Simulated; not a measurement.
# Geometry relaxation, with input and output: TiH$_{3}$ClO$_{2}$F$_{2}$

The run: geometry relaxation of TiH$_{3}$ClO$_{2}$F$_{2}$. Method and program: RKS PBE0/def2-SVP.

The input holds or restrains some coordinates. It belongs to a series of runs on one base structure; here: pulled along the bonds that form and break, towards end A.

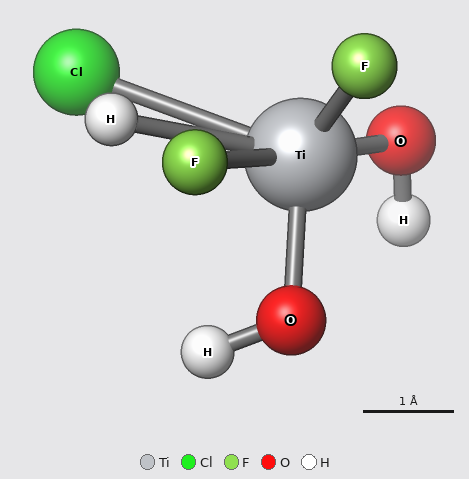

Figure 1. The starting structure (ball-and-stick view, seen at a tilt). Sticks mark near contacts. Bond lengths as drawn: Cl–Ti 2.72 Å, F–Ti 1.83 to 2.13 Å, H–O 1.01 Å, H–Ti 2.37 Å and O–Ti 1.92 Å.

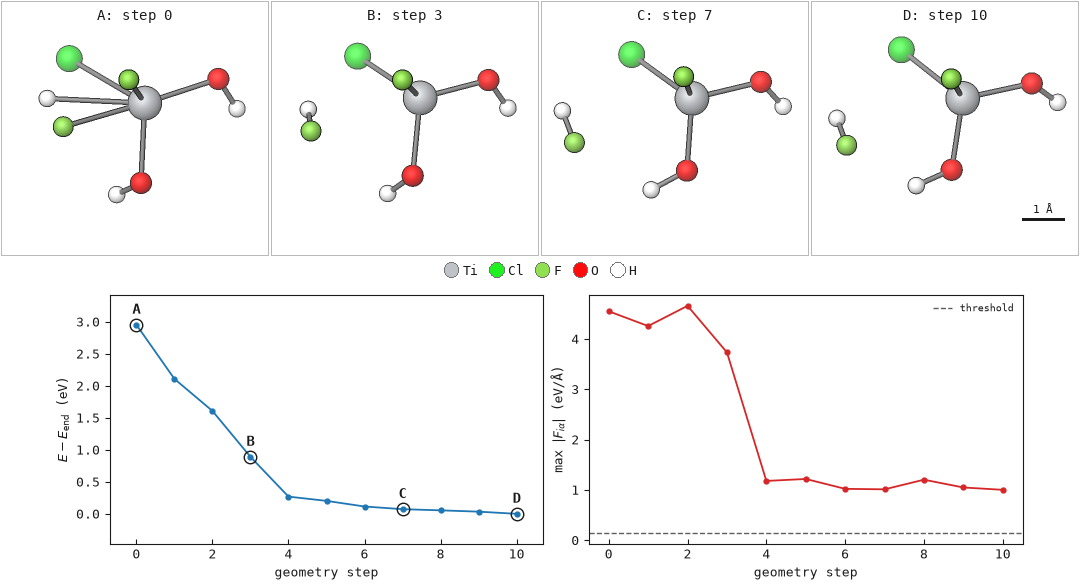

Figure 2. Frames of the restrained relaxation (ball-and-stick view, seen at a tilt) above the curves, on which the letters mark them (the first geometry is step 0 here and step 1 in the log).

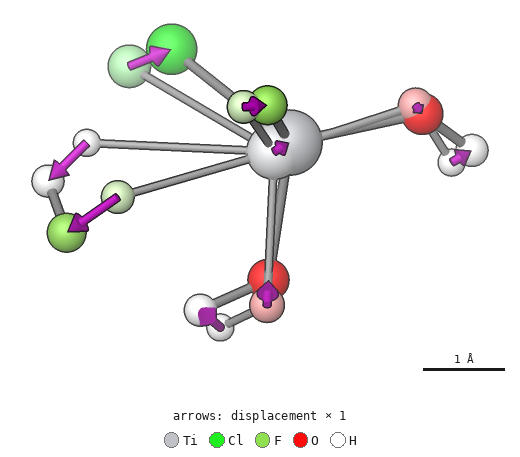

Figure 3. Start (faint) and end (solid) with the displacements as pink arrows, at true length (ball-and-stick view, seen at a tilt). The two geometries are laid on each other by the best rigid fit. F8 moves most after the best rigid fit: 0.84 Å. Largest moves by element: F 0.84 Å, H 0.82 Å, Cl 0.61 Å, O 0.44 Å, Ti 0.25 Å. Among the contacts that change: Ti1–F8 2.130 → 3.032 Å, Ti1–H9 2.373 → 3.057 Å, Ti1–Cl2 2.720 → 2.339 Å, F8–H9 1.287 → 0.927 Å. New bonds form: F8–H9 (1.29 → 0.93 Å). Bonds break: Ti1–F8 (2.13 → 3.03 Å). Among the angles that change: Ti1–O4–H5 109.5° → 131.2°, Ti1–O6–H7 109.5° → 117.8°, F3–Ti1–O6 109.5° → 112.7°. The energy falls by 2.954 eV in 10 geometry steps. Largest force component: 4.5 eV/Å at the start, 1 eV/Å at the end. (Atoms are counted from 1 in the order of the input.)

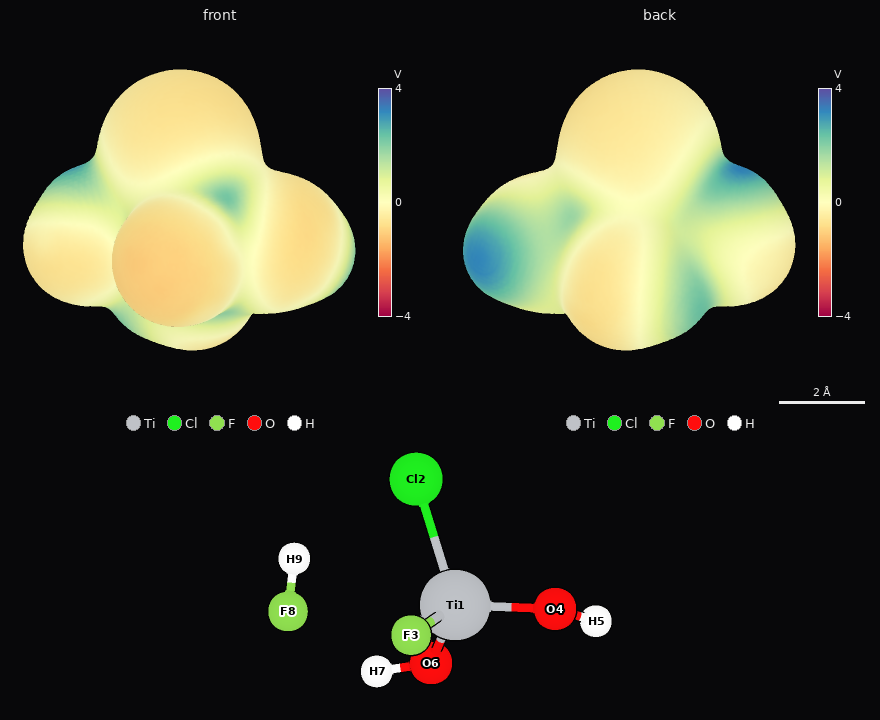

Figure 4. The electrostatic potential painted on the density surface at 0.002 e/bohr³, seen at a tilt and from behind; red is negative and blue positive. The bare structure is drawn below in the same view.

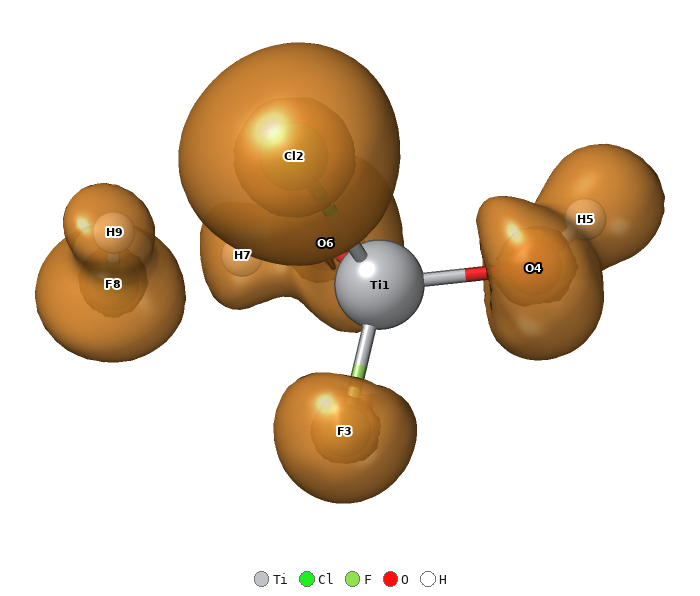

Figure 5. Isosurface of the electron localisation function at 0.75 (orange), seen from the side. Core shells and regions of very low density are left out. Values along the shortest contacts: Ti1···F8 (3.03 Å): the ELF is only about 0 between them. Ti–F (1.74 Å): the ELF peaks at about 0.85 in the valence shell of F, 0.5 Å from its nucleus, and drops to about 0.20 between the two atoms.

The input that produced these results follows, with the program's output.

Input file
```yaml
crystal:
  periodic: [false, false, false]
  atoms:
    - { symbol: Ti, position_ang: [0.0, 0.0, 0.0] }
    - { symbol: Cl, position_ang: [0.0, 0.0, 2.72] }
    - { symbol: F, position_ang: [1.7257, 0.0, -0.6094] }
    - { symbol: O, position_ang: [-0.9043, 1.5667, -0.6394] }
    - { symbol: H, position_ang: [-1.8621, 1.336, -0.8617] }
    - { symbol: O, position_ang: [-0.9043, -1.5667, -0.6394] }
    - { symbol: H, position_ang: [-1.359, -2.0324, 0.133] }
    - { symbol: F, position_ang: [1.1117, -1.6882, 0.6716] }
    - { symbol: H, position_ang: [0.8208, -1.2464, 1.8444] }
basis:
  gaussian: { orbitals: def2-SVP }
hamiltonian:
  xc: pbe0
relax:
  f_tol: 0.15
  max_steps: 25
  restrain:
    - { distance: [0, 7], at: 3.03, k: 30.0 }
    - { distance: [8, 1], at: 2.57, k: 30.0 }
    - { distance: [0, 1], at: 2.37, k: 30.0 }
    - { distance: [8, 7], at: 0.92, k: 30.0 }
output:
  orbitals: {}
```

Launch command:
```bash
dft run input.yaml --threads 4 --pin off --max-ram 5120MiB --backend cpu --events-out ev --progress --plain --runs-dir out
```

What the program printed
```
The last accepted step is kept in [file] (removed where the run ends without a failure and the disk answers)
Engine: dft, aarch64-unknown-linux-gnu
Functional definition: PBE0
  parameter a = 0.25
  parameter kappa = 0.804
  parameter beta = 0.06672455060314922
  exchange = (1 - a)*pbe_x(kappa = kappa, mu = beta*pi^2/3) + a*exact_x
  correlation = pbe_c(beta = beta)
1297 factors; integrals over basis functions are off by at most 2.8e-4 eV
mean field evaluation 1: about -45166.9253 eV, gradient 9.3e1 eV
mean field evaluation 2: about -44592.9540 eV, gradient 4.5e2 eV
mean field evaluation 4: about -45176.7908 eV, gradient 6.5e1 eV
mean field evaluation 8: about -45185.0266 eV, gradient 8.4e-1 eV
mean field evaluation 16: about -45185.0825 eV, gradient 8.6e-4 eV
mean field -45185.08252369 eV, -1660.5211551968 hartree, gradient 4.8e-5 eV, S^2 0.000000; 0 other end points of the search recorded, 0 dependent functions left out
the calculation of the forces begins
reference -45185.08260443 eV, -1660.5211581639 hartree; 38, 38 occupied and 82, 82 virtual orbitals, 1297 factors
relax step   1: F+E_penalty+E_count = -45185.08252369 eV  Δ(F+E_penalty+E_count) = +0.000e0 eV  max|allowed force component| = 4.550e0 eV/Å  E_restraint = 26.57957670 eV  max|allowed force component, restraints' pulls added| = 2.492e1 eV/Å  Δτ_max = 0.0000 Å  (34 SCF iters, accepted)
  distance Ti 0 - F 7 = 2.1300 Å
  distance H 8 - Cl 1 = 1.7303 Å
  distance Ti 0 - Cl 1 = 2.7200 Å
  distance H 8 - F 7 = 1.2866 Å
these checks for a lower state are left out or cut short: starts, cluster_reference, orbital_swaps, neighbouring_geometries, increment
1297 factors; integrals over basis functions are off by at most 6.8e-4 eV
mean field -45185.92821699 eV, -1660.5522338520 hartree, gradient 1.9e-5 eV, S^2 0.000000; 0 other end points of the search recorded, 0 dependent functions left out
[... from here on the field's lines of each further geometry are left out, up to the last ...]
relax step   2: F+E_penalty+E_count = -45185.92821699 eV  Δ(F+E_penalty+E_count) = -8.457e-1 eV  max|allowed force component| = 4.256e0 eV/Å  E_restraint = 11.87396240 eV  max|allowed force component, restraints' pulls added| = 1.566e1 eV/Å  Δτ_max = 0.1943 Å  (43 SCF iters, accepted)
relax step   3: F+E_penalty+E_count = -45186.42923946 eV  Δ(F+E_penalty+E_count) = -5.010e-1 eV  max|allowed force component| = 4.658e0 eV/Å  E_restraint = 3.59792587 eV  max|allowed force component, restraints' pulls added| = 9.458e0 eV/Å  Δτ_max = 0.1946 Å  (43 SCF iters, accepted)
relax step   4: F+E_penalty+E_count = -45187.14628904 eV  Δ(F+E_penalty+E_count) = -7.170e-1 eV  max|allowed force component| = 3.733e0 eV/Å  E_restraint = 0.52302278 eV  max|allowed force component, restraints' pulls added| = 5.097e0 eV/Å  Δτ_max = 0.1949 Å  (36 SCF iters, accepted)
relax step   5: F+E_penalty+E_count = -45187.76740028 eV  Δ(F+E_penalty+E_count) = -6.211e-1 eV  max|allowed force component| = 1.179e0 eV/Å  E_restraint = 0.02763203 eV  max|allowed force component, restraints' pulls added| = 6.924e-1 eV/Å  Δτ_max = 0.1941 Å  (34 SCF iters, accepted)
relax step   6: F+E_penalty+E_count = -45187.83381703 eV  Δ(F+E_penalty+E_count) = -6.642e-2 eV  max|allowed force component| = 1.218e0 eV/Å  E_restraint = 0.02392849 eV  max|allowed force component, restraints' pulls added| = 7.480e-1 eV/Å  Δτ_max = 0.1343 Å  (34 SCF iters, accepted)
relax step   7: F+E_penalty+E_count = -45187.92171007 eV  Δ(F+E_penalty+E_count) = -8.789e-2 eV  max|allowed force component| = 1.022e0 eV/Å  E_restraint = 0.01965333 eV  max|allowed force component, restraints' pulls added| = 3.471e-1 eV/Å  Δτ_max = 0.2000 Å  (34 SCF iters, accepted)
relax step   8: F+E_penalty+E_count = -45187.96354055 eV  Δ(F+E_penalty+E_count) = -4.183e-2 eV  max|allowed force component| = 1.012e0 eV/Å  E_restraint = 0.02047869 eV  max|allowed force component, restraints' pulls added| = 5.623e-1 eV/Å  Δτ_max = 0.1907 Å  (34 SCF iters, accepted)
relax step   9: F+E_penalty+E_count = -45187.98170596 eV  Δ(F+E_penalty+E_count) = -1.817e-2 eV  max|allowed force component| = 1.204e0 eV/Å  E_restraint = 0.03061981 eV  max|allowed force component, restraints' pulls added| = 2.229e0 eV/Å  Δτ_max = 0.1956 Å  (35 SCF iters, accepted)
relax step  10: F+E_penalty+E_count = -45188.00216697 eV  Δ(F+E_penalty+E_count) = -2.046e-2 eV  max|allowed force component| = 1.049e0 eV/Å  E_restraint = 0.02397592 eV  max|allowed force component, restraints' pulls added| = 1.746e0 eV/Å  Δτ_max = 0.0327 Å  (37 SCF iters, accepted)
the calculation of the forces begins
reference -45188.03628109 eV, -1660.6297037789 hartree; 38, 38 occupied and 82, 82 virtual orbitals, 1297 factors
relax step  11: F+E_penalty+E_count = -45188.03620215 eV  Δ(F+E_penalty+E_count) = -3.404e-2 eV  max|allowed force component| = 1.002e0 eV/Å  E_restraint = 0.01583197 eV  max|allowed force component, restraints' pulls added| = 1.334e-1 eV/Å  Δτ_max = 0.1251 Å  (34 SCF iters, accepted)
  distance Ti 0 - F 7 = 3.0317 Å
  distance H 8 - Cl 1 = 2.5624 Å
  distance Ti 0 - Cl 1 = 2.3392 Å
  distance H 8 - F 7 = 0.9268 Å
1297 factors; integrals over basis functions are off by at most 1.0e-3 eV
mean field evaluation 96: about -45174.5349 eV, gradient 8.6e1 eV
mean field -45188.03620215 eV, -1660.6297008778 hartree, gradient 1.5e-5 eV, S^2 0.000000; 1 other end points of the search recorded, 0 dependent functions left out
the calculation of the forces begins
reference -45188.03628109 eV, -1660.6297037789 hartree; 38, 38 occupied and 82, 82 virtual orbitals, 1297 factors
Total energy: -45188.03628109 eV, -1660.6297037789 hartree
Atom 0 at    -0.142239     0.220158    -0.004029 Å, force     0.159845    -0.001189     0.964002 eV/Å
Atom 1 at     0.045260     0.445986     2.316673 Å, force    -0.005280    -0.260887    -1.002400 eV/Å
Atom 2 at     1.440201     0.252126    -0.722955 Å, force    -0.080726    -0.024138     0.030748 eV/Å
Atom 3 at    -1.095538     1.526347    -0.667761 Å, force    -0.130081     0.057541    -0.013990 eV/Å
Atom 4 at    -2.037923     1.588323    -0.867683 Å, force     0.060526     0.012996    -0.004143 eV/Å
Atom 5 at    -0.998167    -1.277909    -0.318428 Å, force     0.048776     0.045931    -0.036019 eV/Å
Atom 6 at    -0.550848    -2.111517    -0.093316 Å, force    -0.027848     0.033166     0.010139 eV/Å
Atom 7 at     1.015702    -2.361728     1.084153 Å, force     0.078742    -0.166083    -0.150500 eV/Å
Atom 8 at     0.952051    -1.912786     1.892447 Å, force    -0.103955     0.302664     0.202163 eV/Å
Dipole moment:    -0.418543    -0.170436    -0.080054 e Å
```

Trajectory as extended XYZ (Å, eV, eV/Å), 11 frames, from step=1 to step=11
```
9
Properties=species:S:1:pos:R:3:forces:R:3 step=1 energy=-45185.08252
Ti    0.0000    0.0000    0.0000    1.3190  -1.8084  -1.9266
Cl    0.0000    0.0000    2.7200    0.4007  -0.7752  -2.1446
F     1.7257    0.0000   -0.6094   -2.8004   1.6501  -0.0533
O    -0.9043    1.5667   -0.6394   -0.3880  -3.2434   0.8397
H    -1.8621    1.3360   -0.8617    1.6729   0.6351   0.2759
O    -0.9043   -1.5667   -0.6394   -0.4666   2.7044   2.0669
H    -1.3590   -2.0324    0.1330    0.9364   0.5850  -1.4565
F     1.1117   -1.6882    0.6716   -1.0698   0.6990   4.5498
H     0.8208   -1.2464    1.8444    0.3956  -0.4467  -2.1513
9
Properties=species:S:1:pos:R:3:forces:R:3 step=2 energy=-45185.92822
Ti   -0.0583    0.0913    0.0253    1.9202  -2.7627  -1.1069
Cl   -0.0770    0.1150    2.6787    0.0910  -0.3112  -2.4085
F     1.6816    0.0176   -0.6032   -3.1224   1.2619   0.5460
O    -0.9123    1.5583   -0.6371   -0.2829  -2.1006   0.6096
H    -1.8539    1.3401   -0.8612    0.8979   0.5262   0.0529
O    -0.9043   -1.5259   -0.6186   -0.0498   2.8939   2.0620
H    -1.3507   -2.0278    0.1223    0.7434   0.5302  -1.1096
F     1.1951   -1.8219    0.7819   -1.3027   1.5078   4.2564
H     0.9083   -1.3776    1.7310    1.1053  -1.5456  -2.9019
9
Properties=species:S:1:pos:R:3:forces:R:3 step=3 energy=-45186.42924
Ti   -0.1157    0.1801    0.0520    3.1082  -4.6577  -0.0739
Cl   -0.1505    0.2233    2.6057   -0.0051  -0.1474  -2.4316
F     1.6317    0.0333   -0.5883   -3.1504   1.1583   0.8684
O    -0.9203    1.5488   -0.6350   -0.8357  -0.0874  -0.1102
H    -1.8493    1.3465   -0.8629    0.2072   0.4621  -0.1740
O    -0.9002   -1.4796   -0.5899    0.0868   2.9759   1.8946
H    -1.3425   -2.0209    0.1117    0.5856   0.4618  -0.7878
F     1.2692   -1.9385    0.8779    0.1589  -0.5916  -0.5120
H     1.0060   -1.5241    1.6479   -0.1554   0.4259   1.3266
9
Properties=species:S:1:pos:R:3:forces:R:3 step=4 energy=-45187.14629
Ti   -0.1321    0.1980    0.0724    2.2608  -3.7328   0.1311
Cl   -0.2141    0.3126    2.4859    0.1004  -0.2699  -1.8930
F     1.5556    0.0713   -0.5643   -2.0747   0.8034   0.7264
O    -0.9391    1.5511   -0.6313   -0.6836   0.3059  -0.2214
H    -1.8592    1.3619   -0.8736   -0.0655   0.3678  -0.2230
O    -0.9058   -1.3938   -0.5485    0.0576   2.1265   1.5915
H    -1.3251   -2.0040    0.0999    0.4578   0.4095  -0.6197
F     1.3669   -2.0976    0.9340    0.4394  -0.9982  -1.3370
H     1.0814   -1.6305    1.6447   -0.4921   0.9879   1.8452
9
Properties=species:S:1:pos:R:3:forces:R:3 step=5 energy=-45187.76740
Ti   -0.1267    0.1722    0.0251    0.0089  -0.6103   1.1792
Cl   -0.2374    0.3183    2.3478    0.1810  -0.3197  -1.0733
F     1.4901    0.1684   -0.5539    0.4333   0.2367  -0.2013
O    -0.9734    1.5596   -0.6270   -0.3561  -0.0031  -0.1924
H    -1.8850    1.3956   -0.9104    0.0066   0.2782  -0.0920
O    -0.9600   -1.2867   -0.5159   -0.3666  -0.0393   0.6924
H    -1.2864   -1.9719    0.1012    0.2703   0.2647  -0.5335
F     1.4082   -2.2420    1.0035   -0.1228  -0.0857  -0.2520
H     1.1990   -1.7444    1.7488   -0.0547   0.2786   0.4730
9
Properties=species:S:1:pos:R:3:forces:R:3 step=6 energy=-45187.83382
Ti   -0.1188    0.1994   -0.0023    0.0332  -0.7376   1.2183
Cl   -0.1908    0.2799    2.3263    0.1363  -0.1650  -1.0262
F     1.4855    0.2304   -0.6277    0.3352   0.1780  -0.1531
O    -1.0038    1.5736   -0.6345   -0.2545  -0.0038  -0.1315
H    -1.9131    1.4072   -0.9183   -0.0570   0.2425  -0.0882
O    -0.9573   -1.2654   -0.5150   -0.2193   0.1581   0.4389
H    -1.2159   -1.9799    0.0922    0.2056   0.1159  -0.3438
F     1.3196   -2.2518    1.0445   -0.0979  -0.0958  -0.2977
H     1.2233   -1.8244    1.8540   -0.0818   0.3077   0.3834
9
Properties=species:S:1:pos:R:3:forces:R:3 step=7 energy=-45187.92171
Ti   -0.1037    0.1945   -0.0161   -0.1423   0.0930   0.9796
Cl   -0.1163    0.2982    2.3171    0.1416  -0.1400  -1.0221
F     1.4800    0.2869   -0.7154    0.1186  -0.0085   0.0081
O    -1.0297    1.5628   -0.6300    0.0541  -0.2160   0.0656
H    -1.9543    1.4455   -0.8845   -0.0293   0.1297  -0.0428
O    -0.9988   -1.2258   -0.5193   -0.0939  -0.2740   0.3471
H    -1.0532   -2.0485   -0.0017    0.1566   0.1973  -0.2857
F     1.1581   -2.3035    1.1342   -0.0638   0.0969  -0.0191
H     1.2465   -1.8411    1.9348   -0.1418   0.1217  -0.0307
9
Properties=species:S:1:pos:R:3:forces:R:3 step=8 energy=-45187.96354
Ti   -0.0945    0.2059   -0.0194   -0.0714   0.3577   0.7930
Cl   -0.0598    0.3528    2.3116    0.1556  -0.1843  -1.0125
F     1.4795    0.3211   -0.7620   -0.1121  -0.1075   0.1597
O    -1.0503    1.5530   -0.6333   -0.0240  -0.2496   0.0653
H    -1.9887    1.4605   -0.8550    0.1222   0.0980   0.0092
O    -1.0019   -1.2204   -0.4739    0.0472  -0.4950   0.3184
H    -0.8710   -2.0876   -0.0421    0.0583   0.3719  -0.2730
F     1.0373   -2.3512    1.1543    0.0370   0.1945   0.1467
H     1.1779   -1.8651    1.9389   -0.2128   0.0143  -0.2067
9
Properties=species:S:1:pos:R:3:forces:R:3 step=9 energy=-45187.98171
Ti   -0.1049    0.2201   -0.0110   -0.2416   0.1881   0.9277
Cl    0.0110    0.4318    2.3207    0.0718  -0.3060  -1.0498
F     1.4571    0.3075   -0.7553    0.1338  -0.0746   0.0059
O    -1.0655    1.5453   -0.6530    0.1295  -0.1630   0.0972
H    -2.0071    1.4762   -0.8474   -0.1072   0.0749  -0.0448
O    -1.0050   -1.2380   -0.3987    0.2542  -0.4874   0.3366
H    -0.7023   -2.1062   -0.0526   -0.0912   0.5248  -0.2796
F     1.0558   -2.3509    1.0832   -0.1662   0.6478   1.2037
H     0.9893   -1.9167    1.9331    0.0169  -0.4046  -1.1970
9
Properties=species:S:1:pos:R:3:forces:R:3 step=10 energy=-45188.00217
Ti   -0.1091    0.2210   -0.0086   -0.1891   0.1409   0.9477
Cl    0.0190    0.4395    2.3215    0.0594  -0.3098  -1.0491
F     1.4563    0.2999   -0.7473    0.1138  -0.0688   0.0018
O    -1.0703    1.5388   -0.6568    0.1178  -0.1007   0.0774
H    -2.0128    1.4913   -0.8501   -0.1243   0.0639  -0.0468
O    -1.0027   -1.2457   -0.3773    0.1790  -0.2198   0.2047
H    -0.6696   -2.1052   -0.0544   -0.0297   0.2654  -0.1652
F     1.0512   -2.3553    1.0771   -0.1535   0.5011   0.9190
H     0.9666   -1.9153    1.9149    0.0266  -0.2721  -0.8894
9
Properties=species:S:1:pos:R:3:forces:R:3 step=11 energy=-45188.03620
Ti   -0.1422    0.2202   -0.0040    0.1598  -0.0012   0.9640
Cl    0.0453    0.4460    2.3167   -0.0053  -0.2609  -1.0024
F     1.4402    0.2521   -0.7230   -0.0807  -0.0241   0.0307
O    -1.0955    1.5263   -0.6678   -0.1301   0.0575  -0.0140
H    -2.0379    1.5883   -0.8677    0.0605   0.0130  -0.0041
O    -0.9982   -1.2779   -0.3184    0.0488   0.0459  -0.0360
H    -0.5508   -2.1115   -0.0933   -0.0278   0.0332   0.0101
F     1.0157   -2.3617    1.0842    0.0787  -0.1661  -0.1505
H     0.9521   -1.9128    1.8924   -0.1040   0.3027   0.2022
```

Results in brief

```json
{"quantity": "outcome", "value": "converged under the restraints of the input"}
{"quantity": "total energy", "value": "−45188.0363 eV"}
{"quantity": "mean-field energy", "value": "−45188.0363 eV"}
{"quantity": "largest force (length of the vector) at the end, held atoms and coordinates included", "value": "1.036 eV/Å"}
{"quantity": "hardware", "value": "4 threads of Arm Neoverse V1, 24 GiB of memory available, shared host"}
{"quantity": "wall time", "value": "33 s (CPU time 2 min)"}
{"quantity": "peak memory", "value": "0.33 GiB"}
```
